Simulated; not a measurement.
# Minibands of MoSe2/WSe2 superlattices, part 6 of 6

Wanted: band edges and complex bands along the stacking of MoSe2/WSe2. The crystals are MoSe2 3R layers and WSe2 3R layers, on a common net of side 3.3 Å (+0.0 % and +0.0 % against typed lattice constants near PBE's). Layer spacings come from each crystal relaxed along the normal on that net, and the joins take the mean spacing. The stacks are then relaxed. The first steps treat the bulk crystals alone.

PBE+D3(BJ) DFT, plane waves, PAW files (the session's first sound run).

So far, gap on path (eV): step 3 (the bulk crystal and its band edges, crystal MoSe2 3R layers) 0.727; step 10 (band edges of the superlattice, atomic layers of each crystal 6×6) 0.773; step 13 (band edges of the superlattice, atomic layers of each crystal 9×9) 0.748; step 16 (band edges of the superlattice, atomic layers of each crystal 12×12) 0.725; step 19 (band edges of the superlattice, atomic layers of each crystal 15×15) 0.708.

The structure was built from a prototype and need not be the compound's stable phase.

### 21. A repeat with changed settings

This step: PBE DFT, plane waves, PAW files; complex bands by layer matching along the plane's normal; changed: output.transmission.e_range = [-0.5, 0.5], output.transmission.de = 0.05.

This run repeats an earlier one, its twin (the minibands run), with one setting changed (output.transmission.e_range; files written aside). It is meant to test what the energy window and step decide.

Contents of input.yaml:

```yaml
crystal:
  lattice:
    - [3.3, 0.0, 0.0]
    - [-1.65, 2.8578838325, 0.0]
    - [-1.65, 0.9526279442, 63.3616932708]
  atoms:
    - { symbol: Se, position: [0.3333333333, 0.6666666667, 0.0] }
    - { symbol: Mo, position: [0.0087514513, -0.0087514513, 0.0262543539] }
    - { symbol: Se, position: [0.3508481101, 0.6491518899, 0.0525443304] }
    - { symbol: Se, position: [0.0331943772, -0.0331943772, 0.0995831317] }
    - { symbol: Mo, position: [0.7086124952, 0.2913875048, 0.1258374856] }
    - { symbol: Se, position: [0.050709154, -0.050709154, 0.152127462] }
    - { symbol: Se, position: [0.7330554211, 0.2669445789, 0.1991662633] }
    - { symbol: Mo, position: [0.4084735391, 0.5915264609, 0.2254206172] }
    - { symbol: Se, position: [0.7505701979, 0.2494298021, 0.2517105937] }
    - { symbol: Se, position: [0.432916465, 0.567083535, 0.298749395] }
    - { symbol: Mo, position: [0.108334583, -0.108334583, 0.3250037489] }
    - { symbol: Se, position: [0.4504312418, 0.5495687582, 0.3512937254] }
    - { symbol: Se, position: [0.1327775089, -0.1327775089, 0.3983325267] }
    - { symbol: Mo, position: [0.8081956268, 0.1918043732, 0.4245868805] }
    - { symbol: Se, position: [0.1502922857, -0.1502922857, 0.450876857] }
    - { symbol: Se, position: [0.8327208837, 0.1672791163, 0.4981626512] }
    - { symbol: W, position: [0.5081964403, 0.4918035597, 0.5245893208] }
    - { symbol: Se, position: [0.8503489108, 0.1496510892, 0.5510467325] }
    - { symbol: Se, position: [0.5328598398, 0.4671401602, 0.5985795195] }
    - { symbol: W, position: [0.2083353964, -0.2083353964, 0.6250061891] }
    - { symbol: Se, position: [0.5504878669, 0.4495121331, 0.6514636008] }
    - { symbol: Se, position: [0.232998796, -0.232998796, 0.6989963879] }
    - { symbol: W, position: [0.9084743525, 0.0915256475, 0.7254230575] }
    - { symbol: Se, position: [0.2506268231, -0.2506268231, 0.7518804692] }
    - { symbol: Se, position: [0.9331377521, 0.0668622479, 0.7994132562] }
    - { symbol: W, position: [0.6086133086, 0.3913866914, 0.8258399258] }
    - { symbol: Se, position: [0.9507657792, 0.0492342208, 0.8522973375] }
    - { symbol: Se, position: [0.6332767082, 0.3667232918, 0.8998301245] }
    - { symbol: W, position: [0.3087522647, -0.3087522647, 0.9262567941] }
    - { symbol: Se, position: [0.6509047353, 0.3490952647, 0.9527142058] }
kpoints:
  mp_grid: { grid: [8, 8, 2] }
scf:
  occupations: { method: fixed }
  max_iter: 120
hamiltonian:
  xc: pbe
output:
  eigenvalues: true
  transmission:
    leads: [[0, 0]]
    kpoints: [[0.0, 0.0], [0.5, 0.0]]
    e_range: [-0.5, 0.5]
    de: 0.05
```

On the command line:

```
> dft run input.yaml --threads 8 --pin off --max-ram 20480MiB --backend cpu --events-out ev --progress --plain --runs-dir out
```

Numbers of over 12 decimals in the logs are rounded to 6 here.

Log:

```text
[...]
Crystal: 30 atoms, lattice volume = 597.565 Å³
Basis set: ecut = 420 eV, 11863 PW (Γ)
Bands: 276, of which v1, the nominal top of the filled ones, is band 230 counted from 1 (229 counted from 0)
Symmetry: 2 space group operations
k-points: 42 of 128 (time reversal used)
[...]
SCF iter   1: F=—  HF=-186103.613839 eV  |F-HF|=—  |Δ(HF+E_count)|=         —  Δρ=4.73e-3  dr2=1.04e-1  ethr=1.77e-3  ⟨swp⟩=4.8  Hψ=34782  notcnv=0  defer=1727
[...]
SCF iter   9: F=-186103.668031 eV  HF=-186103.668031 eV  |F-HF|=4.16e-8  |Δ(HF+E_count)|=   4.66e-8  Δρ=2.88e-6  dr2=5.72e-8  ethr=2.17e-11  ⟨swp⟩=8.6  Hψ=52605  notcnv=0
SCF 1 converged in 9 iterations: F = -186103.668031 eV  dr2 = 5.72e-8
[...]
transmission: 91 of 182 steps passed
transmission: 182 of 182 steps passed
SCF converged after 9 iterations
Free energy (F): -186103.668031 eV
[...]
Internal energy: -186103.668031 eV  (E = F + TS)
E sigma→0 (E₀):  -186103.668031 eV
Fermi energy:    13.101095 eV
[...]
--- Band table (eV; the first three rows and the last of 42) ---
  k-point 0: bands = [... 226 lower, 12.9691, 13.0312, 13.0609, 13.1011, 15.2987, 15.2987, 15.3219, 15.3219, ... 42 higher]
  k-point 1: bands = [... 226 lower, 13.0049, 13.0161, 13.0633, 13.1010, 15.2987, 15.2987, 15.3219, 15.3219, ... 42 higher]
  k-point 2: bands = [... 226 lower, 12.6197, 12.6338, 12.6675, 12.6906, 14.8562, 14.8881, 14.9198, 14.9473, ... 42 higher]
  k-point 41: bands = [... 226 lower, 11.8882, 11.8919, 11.9532, 11.9969, 14.4260, 14.4390, 14.4532, 14.4696, ... 42 higher]
--- Transmission ---
  basis      : 85 plane waves across, 91 finite elements along
  points     : 2, as listed
[...]
channels       : 0.000000e0 a spin
[...]
```

It took 2.7 min on 8 threads of Arm Neoverse V2, shared host; peak memory 8.9 GiB; 21 min of CPU time.

Lower lead, k parallel (0, 0); values up to 0.2844 1/Å, a degenerate pair printed once or twice; energies at which all values exceed this have no row. The Im kz of the slowest decaying states by energy, zero at the highest filled level on the SCF mesh:

| energy (eV) | Im kz of the slowest decaying states (Å⁻¹) |
| --- | --- |
| -0.500 | - |
| -0.450 | - |
| -0.400 | 0.00571 |
| -0.350 | - |
| -0.300 | - |
| -0.250 | - |
| -0.200 | 0.00627 |
| -0.150 | - |
| -0.100 | - |
| -0.050 | 0.0342 |
| 0.000 | 0.0117 |
| 0.050 | 0.177 |
| 0.100 | 0.240 |

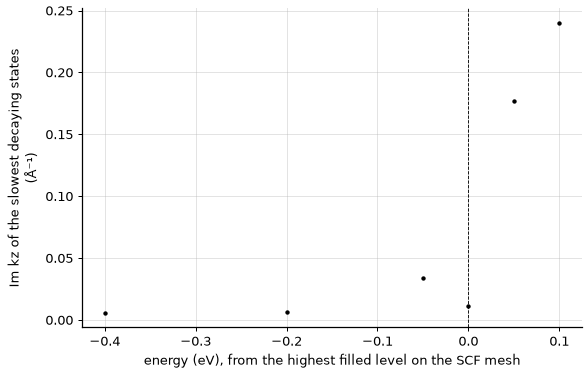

Im kz of the slowest decaying states against energy.

Lower lead, k parallel (0, 0). Re kz of states that move upwards, channel 1 against energy, zero at the highest filled level on the SCF mesh:

| energy (eV) | Re kz of states that move upwards, channel 1 (Å⁻¹) |
| --- | --- |
| -0.500 | 0.0172 |
| -0.450 | 0.0366 |
| -0.400 | - |
| -0.350 | -0.0255 |
| -0.300 | -0.00213 |
| -0.250 | 0.0241 |
| -0.200 | - |
| -0.150 | -0.00995 |
| -0.100 | 0.0398 |
| -0.050 | - |
| 0.000 | - |
| 0.050 | - |
| 0.100 | - |

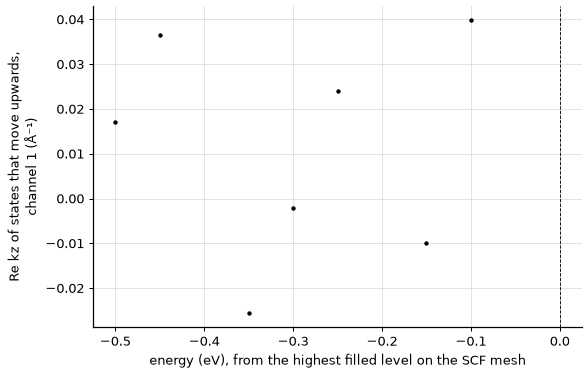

Re kz of states that move upwards, channel 1, plotted against energy.

### 22. Results

| Property | Result |
| --- | --- |
| gap, 3+3 layers | 0.793 eV |
| gap, 6+6 layers | 0.773 eV |
| gap, 9+9 layers | 0.748 eV |
| gap, 12+12 layers | 0.725 eV |
| gap, 15+15 layers | 0.708 eV |
| least decay at +0.45 eV, listed points, 3+3 layers | 0.182 Å⁻¹ |
| least decay at +0.45 eV, listed points, 6+6 layers | 0.180 Å⁻¹ |
| least decay at +0.40 eV, listed points, 9+9 layers | 0.189 Å⁻¹ |

The gap is smallest for 15+15 layers and largest for 3+3, a spread of 0.085 eV (0.708 to 0.793 eV). Both layers differ between these two. A semilocal functional narrows gaps.

[Logs are printed without paths, hosts, clocks, repeated set-up lines and the standing remarks that a program may print on its own settings, such as how far it seeks lower states.]

[Hosts, paths, dates, database ids (printed as entryN), source tags and the programs' standing remarks are cut or masked in the printed files.]
